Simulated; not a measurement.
# Be2P3: one candidate structure

Aim: relax Be2P3 from this start, corundum type (R-3c, No. 167), and see where it ends.

Program: an electronic-structure code. Level of theory: DFT PBE, scalar-relativistic, plane waves, PAW. These are calculated values, not measurements.

## Step 1: Starting point

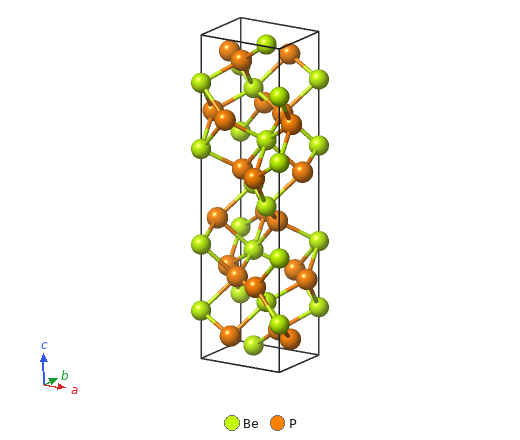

Start, viewed slightly off an axis; beryllium green, phosphorus orange. The cell drawn here is the conventional one.

Coordinates:

```cif
data_structure
_symmetry_space_group_name_H-M 'P 1'
_symmetry_Int_Tables_number 1
_cell_length_a 6.0022
_cell_length_b 6.0022
_cell_length_c 6.0022
_cell_angle_alpha 55.281
_cell_angle_beta 55.281
_cell_angle_gamma 55.281
_cell_volume 136.14
loop_
_atom_site_label
_atom_site_type_symbol
_atom_site_fract_x
_atom_site_fract_y
_atom_site_fract_z
_atom_site_occupancy
Be1 Be 0.85218 0.85218 0.85218 1
Be2 Be 0.64782 0.64782 0.64782 1
Be3 Be 0.14782 0.14782 0.14782 1
Be4 Be 0.35218 0.35218 0.35218 1
P1 P 0.05625 0.44375 0.75000 1
P2 P 0.75000 0.05625 0.44375 1
P3 P 0.44375 0.75000 0.05625 1
P4 P 0.94375 0.55625 0.25000 1
P5 P 0.25000 0.94375 0.55625 1
P6 P 0.55625 0.25000 0.94375 1
```

## Step 2: Probe: one point at the start

input.yaml reads:

```yaml
crystal:
  lattice:
    - [2.7845829035, 1.6076796889, 5.0683590468]
    - [-2.7845829035, 1.6076796889, 5.0683590468]
    - [0.0, -3.2153593779, 5.0683590468]
  atoms:
    - { symbol: Be, position: [0.85218, 0.85218, 0.85218] }
    - { symbol: Be, position: [0.64782, 0.64782, 0.64782] }
    - { symbol: Be, position: [0.14782, 0.14782, 0.14782] }
    - { symbol: Be, position: [0.35218, 0.35218, 0.35218] }
    - { symbol: P, position: [0.05625, 0.44375, 0.75] }
    - { symbol: P, position: [0.75, 0.05625, 0.44375] }
    - { symbol: P, position: [0.44375, 0.75, 0.05625] }
    - { symbol: P, position: [0.94375, 0.55625, 0.25] }
    - { symbol: P, position: [0.25, 0.94375, 0.55625] }
    - { symbol: P, position: [0.55625, 0.25, 0.94375] }
basis:
  ecutwfc: 420
kpoints:
  mp_grid: { grid: [6, 6, 6] }
hamiltonian:
  xc: pbe
scf:
  occupations: { method: gaussian, width: 0.1 }
  lower_state_search: "off"
output:
  forces: true
  stress: true
  eigenvalues: true
```

On the command line:

```bash
$ dft run input.yaml --threads 1 --pin off --max-ram 2560MiB --backend cpu --events-out ev --progress --plain --runs-dir out
```

Standard output (excerpt; [...] marks lines left out):

```text
Warning: RAYON_NUM_THREADS=1 ignored (pool sized by the plan → 1); use --threads N
[...]
Pseudopotentials: kind: paw
Pseudopotential: Be, paw, valence charge 2, recommended cutoff 420 eV (normal), Be.paw
Pseudopotential: P, paw, valence charge 5, recommended cutoff 420 eV (normal), P.paw
Functional definition: PBE
[...]
Crystal: 10 atoms, lattice volume = 136.138 Å³
Basis set: ecut = 420 eV, 2639 PW (Γ), exchange–correlation on 90×90×90 points (8 copies of the dense FFT grid, shifted against one another)
Bands: 29, of which v1, the nominal top of the filled ones, is band 19 counted from 1 (18 counted from 0)
Symmetry: 12 space group operations
Space group: R-3c (ITA 167), of the structure as read, at distance tolerance 5.1e-5 Å
[...]
Fermi energy:    7.859234 eV
[...]
--- Forces (eV/Å), atoms counted from 1 ---
  atom   1  Be     0.00000000    -0.00000000     0.08779124
  atom   2  Be     0.00000000     0.00000000    -0.08779124
  atom   3  Be    -0.00000000     0.00000000    -0.08779124
  atom   4  Be    -0.00000000    -0.00000000     0.08779124
  atom   5  P      0.03827520     0.00000000    -0.00000000
  atom   6  P     -0.01913760     0.03314729     0.00000000
  atom   7  P     -0.01913760    -0.03314729    -0.00000000
  atom   8  P     -0.03827520    -0.00000000     0.00000000
[...]
--- Stress (GPa, compression-positive) ---
        3.614732       0.000000       0.000000
        0.000000       3.614732       0.000000
        0.000000       0.000000      -2.864262
  P = ⅓ Tr σ = 1.4551 GPa (14.551 kbar)
--- Band table (eV; the first three rows and the last of 32) ---
[... band rows left out ...]
[...]
```

Wall time 3.9 s (1 thread of Intel Xeon 6975P-C (Granite Rapids), shared host); peak memory 0.48 GiB.

The probe gives pressure 1.5 GPa, largest force 0.09 eV/Å, gap on this mesh none (metal). The gap decides the next run's mesh: 12×12×12 points.

## Step 3: The relaxation

input.yaml: that of step 2 with these lines changed.

```diff
@@ -19,3 +19,3 @@
 kpoints:
-  mp_grid: { grid: [6, 6, 6] }
+  mp_grid: { grid: [12, 12, 12] }
 hamiltonian:
@@ -24,3 +24,2 @@
   occupations: { method: gaussian, width: 0.1 }
-  lower_state_search: "off"
 output:
@@ -29 +28,6 @@
   eigenvalues: true
+relax:
+  adjacent_minimum: "off"
+  f_tol: 0.01
+  max_steps: 80
+  cell: { stress_tol: 0.05 }
```

On the command line:

```bash
$ dft run input.yaml --threads 1 --pin off --max-ram 2560MiB --backend cpu --events-out ev --progress --plain --runs-dir out
```

Standard output:

```text
Warning: RAYON_NUM_THREADS=1 ignored (pool sized by the plan → 1); use --threads N
Engine: dft, x86_64-unknown-linux-gnu
[... 4 set-up lines as earlier in the session ...]
  parameter kappa = 0.804
  parameter beta = 0.06672455060314922
  exchange = pbe_x(kappa = kappa, mu = beta*pi^2/3)
  correlation = pbe_c(beta = beta)
Crystal: 10 atoms, lattice volume = 136.138 Å³
Basis set: ecut = 420 eV, 2639 PW (Γ), exchange–correlation on 90×90×90 points (8 copies of the dense FFT grid, shifted against one another)
Bands: 29, of which v1, the nominal top of the filled ones, is band 19 counted from 1 (18 counted from 0)
[... 2 set-up lines as earlier in the session ...]
k-points: 189 of 1728
Non-local potential: Be, projectors of the file, l = 0: 2, l = 1: 2, l = 2: 1
Non-local potential: P, projectors of the file, l = 0: 2, l = 1: 2, l = 2: 2
PAW form: soft (Blöchl's): semilocal exchange-correlation on the pseudo side does not see the compensation charge
PAW one-centre angular grid: Be, 110 points (default); XC on 64 Gauss nodes
PAW one-centre angular grid: P, 110 points (default); XC on 64 Gauss nodes
Initial density: superposition of atomic densities (neutral atoms: chi_scale 0, normalization atom), corrected by the library's trained network
Initial wavefunctions: pseudopotential atomic-orbital guess
Functional: x = pbe(κ = 0.804, μ = 0.2195149727645171), c = pbe(β = 0.06672455060314922)
SCF iter   1: F=—  HF=-4901.562091 eV  |F-HF|=—  |Δ(HF+E_count)|=         —  Δρ=3.41e-3  dr2=1.36e-2  ethr=1.77e-3  ⟨swp⟩=10.8  Hψ=38946  notcnv=0  defer=112
preconditioner: auto → Kerker (q_TF=auto, 2.206 Å⁻¹)  [metal: Δε(μ)=0.003 eV  Ē_g=8.557 eV  σ=0.100 eV  W_gap=0.02  n_scr=20 (ndim 8)  ℏωp=19.6 eV  f_vac=0.000  D(μ)=4.24/eV (n_scr^D=26)]
SCF iter   2: F=—  HF=-4901.560647 eV  |F-HF|=—  |Δ(HF+E_count)|=   1.44e-3  Δρ=1.94e-3  dr2=4.61e-3  ethr=3.57e-5  ⟨swp⟩=2.1  Hψ=8832  notcnv=0  defer=133
SCF iter   3: F=—  HF=-4901.559988 eV  |F-HF|=—  |Δ(HF+E_count)|=   6.59e-4  Δρ=2.30e-4  dr2=1.08e-4  ethr=1.21e-5  ⟨swp⟩=2.8  Hψ=8496  notcnv=0  defer=133
SCF iter   4: F=—  HF=-4901.559967 eV  |F-HF|=—  |Δ(HF+E_count)|=   2.10e-5  Δρ=1.09e-4  dr2=2.29e-5  ethr=2.83e-7  ⟨swp⟩=2.5  Hψ=8267  notcnv=0  defer=133
SCF iter   5: F=—  HF=-4901.560018 eV  |F-HF|=—  |Δ(HF+E_count)|=   5.08e-5  Δρ=1.93e-5  dr2=4.60e-7  ethr=6.03e-8  ⟨swp⟩=2.9  Hψ=8503  notcnv=0  defer=133
SCF iter   6: F=-4901.560018 eV  HF=-4901.560018 eV  |F-HF|=9.43e-9  |Δ(HF+E_count)|=   2.07e-7  Δρ=3.95e-6  dr2=3.06e-8  ethr=2.63e-10  ⟨swp⟩=11.5  Hψ=29005  notcnv=0
SCF 1 converged in 6 iterations: F = -4901.560018 eV  dr2 = 3.06e-8
relax step   1: F+E_penalty+E_count = -4901.56001785 eV  Δ(F+E_penalty+E_count) = +0.000e0 eV  max|allowed force component| = 8.921e-2 eV/Å  Δτ_max = 0.0000 Å  P = +1.424 GPa  Ω = 136.138 Å³  (6 SCF iters, dr2 threshold 1.00e-7 eV, accepted)
Crystal: 10 atoms, lattice volume = 136.547 Å³
Basis set: ecut = 420 eV, 2675 PW (Γ), exchange–correlation on 90×90×90 points (8 copies of the dense FFT grid, shifted against one another)
Initial density: handed on by an earlier stage of this run
Initial wavefunctions: those handed on with the density
iter 1 solved again at ethr=9.85e-5 eV; its pass at ethr=3.10e-3 eV (dr2=3.74e-2 eV) is discarded
SCF iter   1: F=—  HF=-4901.866028 eV  |F-HF|=—  |Δ(HF+E_count)|=         —  Δρ=5.12e-3  dr2=3.68e-2  ethr=9.85e-5  ⟨swp⟩=2.3  Hψ=36700  notcnv=0
preconditioner: auto → Kerker (q_TF=auto, 2.204 Å⁻¹)  [metal: Δε(μ)=0.016 eV  Ē_g=8.554 eV  σ=0.100 eV  W_gap=0.09  n_scr=26 (ndim 8)  ℏωp=19.6 eV  f_vac=0.000  D(μ)=3.90/eV (n_scr^D=26)]
SCF iter   2: F=—  HF=-4901.860767 eV  |F-HF|=—  |Δ(HF+E_count)|=   5.26e-3  Δρ=2.92e-3  dr2=1.25e-2  ethr=9.67e-5  ⟨swp⟩=1.0  Hψ=5481  notcnv=0
SCF iter   3: F=—  HF=-4901.858315 eV  |F-HF|=—  |Δ(HF+E_count)|=   2.45e-3  Δρ=3.53e-4  dr2=2.10e-4  ethr=3.29e-5  ⟨swp⟩=2.6  Hψ=9198  notcnv=0
SCF iter   4: F=—  HF=-4901.858373 eV  |F-HF|=—  |Δ(HF+E_count)|=   5.87e-5  Δρ=6.60e-5  dr2=8.37e-6  ethr=5.54e-7  ⟨swp⟩=2.3  Hψ=8925  notcnv=0
SCF iter   5: F=-4901.858377 eV  HF=-4901.858377 eV  |F-HF|=6.04e-7  |Δ(HF+E_count)|=   3.39e-6  Δρ=2.13e-5  dr2=7.44e-7  ethr=2.63e-9  ⟨swp⟩=9.0  Hψ=28720  notcnv=0
SCF 2 converged in 5 iterations: F = -4901.858377 eV  dr2 = 7.44e-7
relax step   2: F+E_penalty+E_count = -4901.85837736 eV  Δ(F+E_penalty+E_count) = -2.984e-1 eV  max|allowed force component| = 2.524e-1 eV/Å  Δτ_max = 0.0305 Å  P = +0.490 GPa  Ω = 136.547 Å³  energy of the carried Pulay correction = -5.946e-5 eV  (5 SCF iters, dr2 threshold 1.00e-6 eV, accepted)
Crystal: 10 atoms, lattice volume = 135.327 Å³
Basis set: ecut = 420 eV, 2649 PW (Γ), exchange–correlation on 90×90×90 points (8 copies of the dense FFT grid, shifted against one another)
iter 1 solved again at ethr=4.84e-5 eV; its pass at ethr=3.10e-3 eV (dr2=1.84e-2 eV) is discarded
SCF iter   1: F=—  HF=-4902.190348 eV  |F-HF|=—  |Δ(HF+E_count)|=         —  Δρ=4.07e-3  dr2=1.76e-2  ethr=4.84e-5  ⟨swp⟩=2.4  Hψ=38532  notcnv=0
preconditioner: auto → Kerker (q_TF=auto, 2.208 Å⁻¹)  [metal: Δε(μ)=0.008 eV  Ē_g=8.607 eV  σ=0.100 eV  W_gap=0.04  n_scr=20 (ndim 8)  ℏωp=19.7 eV  f_vac=0.000  D(μ)=4.22/eV (n_scr^D=26)]
SCF iter   2: F=—  HF=-4902.188910 eV  |F-HF|=—  |Δ(HF+E_count)|=   1.44e-3  Δρ=2.38e-3  dr2=6.09e-3  ethr=4.64e-5  ⟨swp⟩=1.0  Hψ=5482  notcnv=0
SCF iter   3: F=—  HF=-4902.188494 eV  |F-HF|=—  |Δ(HF+E_count)|=   4.16e-4  Δρ=2.25e-4  dr2=7.17e-5  ethr=1.60e-5  ⟨swp⟩=2.2  Hψ=9118  notcnv=0
SCF iter   4: F=—  HF=-4902.188546 eV  |F-HF|=—  |Δ(HF+E_count)|=   5.22e-5  Δρ=4.02e-5  dr2=3.38e-6  ethr=1.89e-7  ⟨swp⟩=2.6  Hψ=9127  notcnv=0
SCF iter   5: F=-4902.188547 eV  HF=-4902.188547 eV  |F-HF|=9.44e-8  |Δ(HF+E_count)|=   7.26e-7  Δρ=1.19e-5  dr2=2.56e-7  ethr=2.63e-9  ⟨swp⟩=7.8  Hψ=26653  notcnv=0
SCF 3 converged in 5 iterations: F = -4902.188547 eV  dr2 = 2.56e-7
relax step   3: F+E_penalty+E_count = -4902.18854672 eV  Δ(F+E_penalty+E_count) = -3.302e-1 eV  max|allowed force component| = 3.565e-1 eV/Å  Δτ_max = 0.0339 Å  P = +0.392 GPa  Ω = 135.327 Å³  energy of the carried Pulay correction = +1.182e-4 eV  (5 SCF iters, dr2 threshold 1.00e-6 eV, accepted)
[... from here on, the SCF cycles and remarks between the steps are left out ...]
relax step   4: F+E_penalty+E_count = -4902.71276208 eV  Δ(F+E_penalty+E_count) = -5.242e-1 eV  max|allowed force component| = 4.470e-1 eV/Å  Δτ_max = 0.0991 Å  P = -0.049 GPa  Ω = 133.833 Å³  energy of the carried Pulay correction = +3.379e-4 eV  (5 SCF iters, dr2 threshold 1.00e-6 eV, accepted)
relax step   5: F+E_penalty+E_count = -4902.86852868 eV  Δ(F+E_penalty+E_count) = -1.558e-1 eV  max|allowed force component| = 2.751e-1 eV/Å  Δτ_max = 0.1308 Å  P = +0.116 GPa  Ω = 130.905 Å³  energy of the carried Pulay correction = +7.755e-4 eV  (5 SCF iters, dr2 threshold 1.00e-6 eV, accepted)
relax step   6: F+E_penalty+E_count = -4902.90889218 eV  Δ(F+E_penalty+E_count) = -4.036e-2 eV  max|allowed force component| = 2.712e-1 eV/Å  Δτ_max = 0.0144 Å  P = -1.636 GPa  Ω = 134.514 Å³  energy of the carried Pulay correction = +2.374e-4 eV  (5 SCF iters, dr2 threshold 1.00e-6 eV, accepted)
relax step   7: F+E_penalty+E_count = -4902.96958390 eV  Δ(F+E_penalty+E_count) = -6.069e-2 eV  max|allowed force component| = 4.338e-2 eV/Å  Δτ_max = 0.0463 Å  P = +0.405 GPa  Ω = 131.135 Å³  energy of the carried Pulay correction = +7.407e-4 eV  (5 SCF iters, dr2 threshold 1.00e-6 eV, accepted)
relax step   8: F+E_penalty+E_count = -4902.97121957 eV  Δ(F+E_penalty+E_count) = -1.636e-3 eV  max|allowed force component| = 1.934e-2 eV/Å  Δτ_max = 0.0102 Å  P = -0.195 GPa  Ω = 131.922 Å³  energy of the carried Pulay correction = +6.224e-4 eV  (5 SCF iters, dr2 threshold 5.72e-7 eV, accepted)
relax step   9: F+E_penalty+E_count = -4902.97154003 eV  Δ(F+E_penalty+E_count) = -3.205e-4 eV  max|allowed force component| = 9.800e-4 eV/Å  Δτ_max = 0.0046 Å  P = +0.015 GPa  Ω = 131.654 Å³  energy of the carried Pulay correction = +6.627e-4 eV  (4 SCF iters, dr2 threshold 1.11e-7 eV, accepted)
relax step  10: F+E_penalty+E_count = -4902.97838268 eV  Δ(F+E_penalty+E_count) = -6.843e-3 eV  max|allowed force component| = 9.375e-4 eV/Å  Δτ_max = 0.0000 Å  P = +0.104 GPa  Ω = 131.654 Å³  stress off target by 1.58e-1 GPa  SCF on the basis re-selected at this cell (its energy is not comparable with the rows above)  (4 SCF iters)
relax step  11: F+E_penalty+E_count = -4902.97853472 eV  Δ(F+E_penalty+E_count) = -1.520e-4 eV  max|allowed force component| = 8.561e-4 eV/Å  Δτ_max = 0.0026 Å  P = +0.003 GPa  Ω = 131.776 Å³  energy of the carried Pulay correction = -1.829e-5 eV  (4 SCF iters, dr2 threshold 6.20e-8 eV, accepted)
iter 1 solved again at ethr=1.05e-6 eV; its pass at ethr=3.10e-3 eV (dr2=3.99e-4 eV) is discarded
SCF iter   1: F=—  HF=-4902.978626 eV  |F-HF|=—  |Δ(HF+E_count)|=         —  Δρ=3.72e-6  dr2=1.47e-8  ethr=1.05e-6  ⟨swp⟩=3.0  Hψ=50822  notcnv=0
eigensolver tolerance schedule: the retry pair's looser diagonalisation over-reported the residual by 27029.67 of it (diagonalisation noise at an unbounded share of the residual, at the tolerance the schedule requests for it); recorded, not acted on — ethr = c·dr2/N_el stays at c = 1.0e-1
preconditioner: auto → Kerker (q_TF=auto, 2.218 Å⁻¹)  [metal: Δε(μ)=0.003 eV  Ē_g=8.781 eV  σ=0.100 eV  W_gap=0.01  n_scr=20 (ndim 8)  ℏωp=19.9 eV  f_vac=0.000  D(μ)=5.01/eV (n_scr^D=50)]
SCF iter   2: F=—  HF=-4902.978556 eV  |F-HF|=—  |Δ(HF+E_count)|=   6.98e-5  Δρ=2.36e-6  dr2=6.77e-9  ethr=3.88e-11  ⟨swp⟩=3.2  Hψ=12468  notcnv=0
SCF iter   3: F=—  HF=-4902.978556 eV  |F-HF|=—  |Δ(HF+E_count)|=   4.94e-9  Δρ=5.42e-7  dr2=4.20e-10  ethr=1.78e-11  ⟨swp⟩=2.8  Hψ=9382  notcnv=0
SCF iter   4: F=-4902.978556 eV  HF=-4902.978556 eV  |F-HF|=2.09e-11  |Δ(HF+E_count)|=  1.22e-10  Δρ=2.79e-7  dr2=9.04e-11  ethr=1.00e-12  ⟨swp⟩=7.0  Hψ=24089  notcnv=0
SCF 12 converged in 4 iterations: F = -4902.978556 eV  dr2 = 9.04e-11
relax step  12: F+E_penalty+E_count = -4902.97855616 eV  Δ(F+E_penalty+E_count) = -2.144e-5 eV  max|allowed force component| = 8.583e-4 eV/Å  Δτ_max = 0.0000 Å  P = +0.003 GPa  Ω = 131.776 Å³  stress off target by 1.95e-2 GPa  SCF on the basis re-selected at this cell (its energy is not comparable with the rows above)  (4 SCF iters)
basis re-selected at this cell: Δ(F+E_penalty+E_count) = -2.144e-5 eV, ΔP = +0.000 GPa vs the last step (what re-selecting the basis moved, of the pressure what is left beyond the Pulay correction that the steps carried, after the strain that the cell walked since its last selection, with what the two solves' SCF thresholds leave and, on support functions, any second-order correction that the steps lacked; it is no measure of the basis error at this ecutwfc). This SCF's stress stands 1.95e-2 GPa from its target on what of the cell is left free (relax.cell.stress_tol is 5.00e-2 GPa) and its largest allowed force component is 8.58e-4 eV/Å (relax.f_tol is 1.00e-2 eV/Å): within both
SCF converged after 4 iterations
Free energy (F): -4902.978556 eV
Harris-Foulkes:  -4902.978556 eV  (|F-HF|=2.09e-11)
Internal energy: -4902.953494 eV  (E = F + TS)
E sigma→0 (E₀):  -4902.966025 eV
Entropy (-TS):   -0.025062 eV (-2.506 meV/atom)
Fermi energy:    8.506216 eV
--- Per-component energies (eV) ---
  E_band       = 106.565210
  E_kinetic    = 497.906016
  E_local      = -208.563498  (includes V_loc(G=0)·N_el)
  E_nonlocal   = 221.037743
  E_hartree    = 45.782049
  E_xc         = -445.338568
  E_vxc        = -444.777224  (∫ρ·V_xc dr)
  E_paw        = -3653.873957  (= ΣΔE_a)
  E_vpaw       = -50.601968  (= ΣTr[D̂ρ^β])
  E_aug_tail   = 0.000017  (compensation charges beyond the density's cutoff)
  E_ewald      = -1359.903296
  E_smearing   = -0.025062  (= −TS)
  E_closure    = 0.000000  (closes the sum)
  Σ components = -4902.978556   (vs F -4902.978556, Δ=0.00e0)
--- Forces (eV/Å), atoms counted from 1 ---
  atom   1  Be    -0.00000000     0.00000000    -0.00085827
  atom   2  Be    -0.00000000    -0.00000000     0.00085827
  atom   3  Be     0.00000000    -0.00000000     0.00085827
  atom   4  Be     0.00000000     0.00000000    -0.00085827
  atom   5  P     -0.00050667    -0.00000000    -0.00000000
  atom   6  P      0.00025333    -0.00043879    -0.00000000
  atom   7  P      0.00025333     0.00043879     0.00000000
  atom   8  P      0.00050667     0.00000000     0.00000000
  atom   9  P     -0.00025333     0.00043879     0.00000000
  atom  10  P     -0.00025333    -0.00043879    -0.00000000
  max |Σ_I F_I| component: 2.89e-17 eV/Å
--- Stress (GPa, compression-positive) ---
        0.014807      -0.000000       0.000000
       -0.000000       0.014807       0.000000
        0.000000       0.000000      -0.019488
  P = ⅓ Tr σ = 0.0034 GPa (0.034 kbar)
--- Band table (eV; the first three rows and the last of 189) ---
  k-point 0: bands = ["-5.6919", "-1.6696", "-1.6696", "-1.4037", "-1.4037", "0.1976", "1.9622", "2.2360", "2.5477", "2.5477", "3.4498", "3.4498", "3.5748", "4.3363", "4.4753", "7.9050", "7.9050", "8.2202", "8.2202", "10.7315", "10.7315", "11.1534", "11.1534", "11.4275", "13.1517", "14.1964", "14.8579", "14.9331", "15.3783"]
  k-point 1: bands = ["-5.6550", "-1.9353", "-1.7414", "-1.3069", "-1.2960", "0.1639", "1.9540", "2.2707", "2.4939", "2.6127", "3.2757", "3.5558", "3.8286", "4.4170", "4.7714", "7.3988", "7.4675", "8.5320", "8.5491", "10.1975", "10.6920", "11.1118", "11.4860", "11.6779", "12.9946", "14.2738", "14.5760", "15.0657", "15.1506"]
  k-point 2: bands = ["-5.5445", "-2.4050", "-1.8367", "-1.2850", "-1.0983", "0.0771", "1.8714", "2.3322", "2.3712", "2.9789", "2.9961", "3.9124", "4.3704", "4.7415", "5.2985", "6.6947", "6.8565", "8.7613", "8.8255", "9.4525", "10.5191", "11.0229", "11.5916", "12.2989", "12.5220", "14.0945", "14.4100", "14.5950", "14.9294"]
  k-point 188: bands = ["-3.8960", "-3.8960", "-1.8609", "-1.8609", "-1.8609", "-1.8609", "1.8144", "1.8144", "4.4070", "4.4070", "4.4070", "4.4070", "5.6828", "5.6828", "8.3277", "8.3277", "8.3277", "8.3277", "8.9819", "8.9819", "9.1402", "9.1402", "9.1402", "9.1402", "12.4728", "12.4728", "12.8779", "12.8779", "12.8779"]
--- Relaxed structure (10 steps of the walk, 10 accepted, 2 SCFs on fresh bases) ---
  F+E_penalty+E_count = -4902.97855616 eV   max|allowed force component| = 8.583e-4 eV/Å   (the final SCF, on the basis selected at the relaxed cell)
  cell:  # Å, volume = 131.7757 Å³
    - [2.999370682218365, 1.7316874707643395, 4.228480976019337]
    - [-2.999370682218365, 1.7316874707643395, 4.228480976019337]
    - [8.623217911302621e-34, -3.4633749415703927, 4.2284809760022535]
  atoms:
    - { symbol: Be, position: [0.8387743583664737, 0.8387743583664737, 0.8387743583664737] }
    - { symbol: Be, position: [0.6612256416335258, 0.6612256416335258, 0.6612256416335257] }
    - { symbol: Be, position: [0.1612256416335259, 0.1612256416335259, 0.1612256416335259] }
    - { symbol: Be, position: [0.338774358366474, 0.338774358366474, 0.338774358366474] }
    - { symbol: P, position: [0.0942742381556061, 0.40572576184439385, 0.7499999999999998] }
    - { symbol: P, position: [0.7499999999999999, 0.09427423815560598, 0.40572576184439374] }
    - { symbol: P, position: [0.40572576184439374, 0.7499999999999999, 0.0942742381556061] }
    - { symbol: P, position: [0.9057257618443938, 0.5942742381556061, 0.2499999999999999] }
    - { symbol: P, position: [0.2499999999999999, 0.9057257618443937, 0.594274238155606] }
    - { symbol: P, position: [0.594274238155606, 0.24999999999999983, 0.9057257618443937] }
```

Wall time 4.2 min (1 thread of Intel Xeon 6975P-C (Granite Rapids), shared host); peak memory 0.87 GiB.

Step by step:

```
step  E - E(step 1) (eV/cell)  largest force component (eV/Å)  pressure (GPa)  volume (Å³)
   1                   0.0000                          0.0892            1.42       136.14
   2                  -0.2984                          0.2524            0.49       136.55
   3                  -0.6285                          0.3565            0.39       135.33
   4                  -1.1527                          0.4470           -0.05       133.83
   5                  -1.3085                          0.2751            0.12       130.90
   6                  -1.3489                          0.2712           -1.64       134.51
   7                  -1.4096                          0.0434            0.40       131.14
   8                  -1.4112                          0.0193           -0.20       131.92
   9                  -1.4115                          0.0010            0.01       131.65
  10                  -1.4184                          0.0009            0.10       131.65
  11                  -1.4185                          0.0009            0.00       131.78
  12                  -1.4185                          0.0009            0.00       131.78
```

Step 1 is the start. Steps 10, 12 each repeat the geometry before them on a plane-wave basis chosen anew, so the energy can jump there without any move.

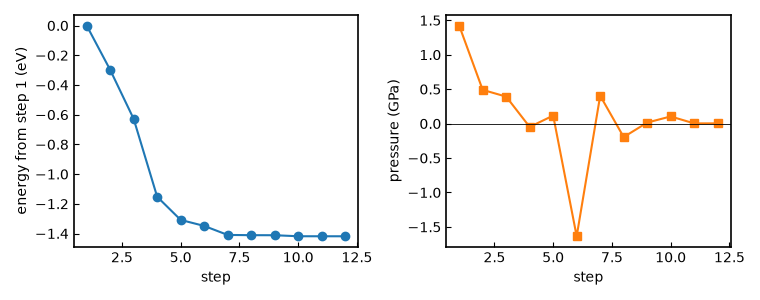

Energy and pressure along the relaxation.

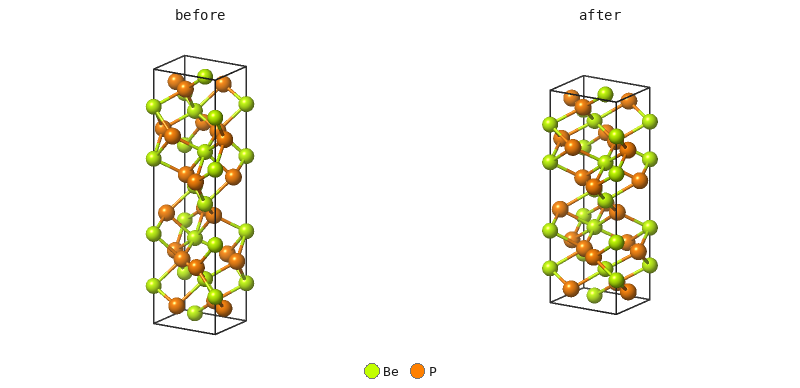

The structure before (left) and after (right) the relaxation, drawn at the same scale.

Lengths and angles in the start's conventional setting:

|  | before | after | change |
| --- | --- | --- | --- |
| a (Å) | 5.569 | 5.999 | +7.7 % |
| b (Å) | 5.569 | 5.999 | +7.7 % |
| c (Å) | 15.205 | 12.685 | -16.6 % |
| volume (Å³/atom) | 13.61 | 13.18 | -3.2 % |
| shortest distance (Å) | 2.170 | 2.202 | +1.4 % |
| space group (0.01 Å) | R-3c | R-3c | same |

Forces and stress were held to the start's 12 operations: a distortion of lower symmetry was not tested.

[end of part 1 of 2]
